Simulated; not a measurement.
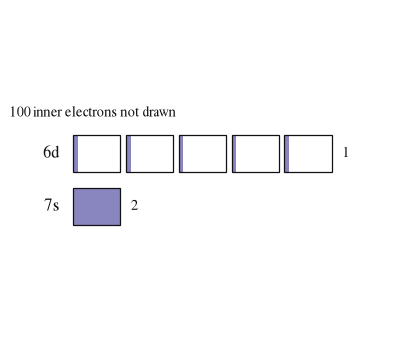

Fig. 1: The outer shells as the input fills them: a box for each of the 2l + 1 orbitals, shaded by the share of the shell that is filled, with the electron count at the right.

## Atomic calculation, with input and output: Rf⁺

- system: the Rf⁺ ion in the configuration [Rn] 5f14 6d1 7s2 (open shells shared over both j by 2j + 1).
- method: Dirac Kohn-Sham, LDA (Slater exchange, Perdew-Wang correlation), spin-unpolarised, spherical densities, finite nucleus (the in-house radial solver)

The input:
```
Z 104
configuration [Rn] 5f14 6d1 7s2
relativity Dirac
functional lda,pw
spin unpolarised
j_filling average
nucleus finite rms 5.9532 fm
c 137.035999084
mixing 1
max_iterations 73
```

Energies in input and log are in hartree, lengths in bohr (the nuclear radius in fm).

The run was one of a batch that the task file lists, launched with:
```bash
python <driver script> task.json out
```

Log:
```
1s1/2   1   2.0000       -5770.31263373
2s1/2   1   2.0000       -1132.36748724
2p1/2   1   2.0000       -1099.28255332
2p3/2   1   4.0000        -835.27636682
3s1/2   1   2.0000        -296.81991636
3p1/2   1   2.0000        -281.06295320
3p3/2   1   4.0000        -218.32860119
3d3/2   1   4.0000        -193.48011548
3d5/2   1   6.0000        -181.81623411
4s1/2   1   2.0000         -81.04784899
4p1/2   1   2.0000         -73.56568693
4p3/2   1   4.0000         -56.22984074
4d3/2   1   4.0000         -44.43924494
4d5/2   1   6.0000         -41.43888864
4f5/2   1   6.0000         -25.89054324
4f7/2   1   8.0000         -25.03774231
5s1/2   1   2.0000         -19.43692496
5p1/2   1   2.0000         -16.24741175
5p3/2   1   4.0000         -11.57241619
5d3/2   1   4.0000          -6.90862583
5d5/2   1   6.0000          -6.22628170
5f5/2   1   6.0000          -1.00576426
5f7/2   1   8.0000          -0.89568757
6s1/2   1   2.0000          -3.13426908
6p1/2   1   2.0000          -2.13873023
6p3/2   1   4.0000          -1.38086859
6d3/2   1   0.4000          -0.38209495
6d5/2   1   0.6000          -0.34063416
7s1/2   1   2.0000          -0.46799704
Etot -38694.189300995444
Ekin 51307.64691109497
Encl -103533.74060833981
Eh 14118.621832586203
Exc -586.7174363368035
err 1.570741553071561e-09
it 13
```

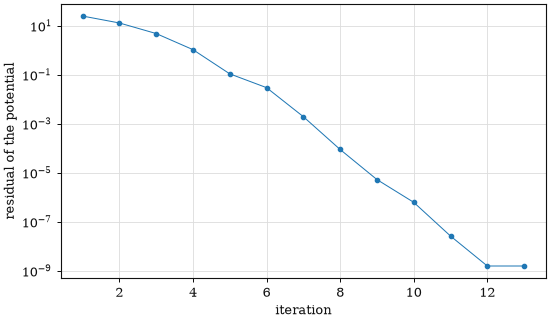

Fig. 2: Convergence: residual of the potential against the iteration. The residual falls almost steadily, with no more than small rises or pauses. It goes from 25 to 1.6×10⁻⁹ in 13 steps.

What the run reported:

| quantity | value |
| --- | --- |
| outcome | converged |
| total energy | −38694.1893 hartree |
| kinetic energy | 51307.6469 hartree |
| electron–nucleus energy | −103533.7406 hartree |
| Hartree energy | 14118.6218 hartree |
| exchange–correlation energy | −586.717436 hartree |
| radius at density 0.001 e/bohr³ | 4.55 bohr |
| SCF iterations | 13 |
| hardware | 1 thread of Arm Neoverse V2, 23 GiB of memory available, shared host |

What is odd here:

A numerical setting was moved from its usual value: mixing factor beta = 1. The program ran to the end, and its total energy equals that of the same run with the usual input (−38694.18930 hartree) within 10⁻⁵ hartree, so the oddity leaves no trace in it.

Timing: of two timed runs behind this, the shorter took 0.18 s of wall time and the longer 0.19 s, on one thread of Arm Neoverse V2. The machines were shared with other jobs.
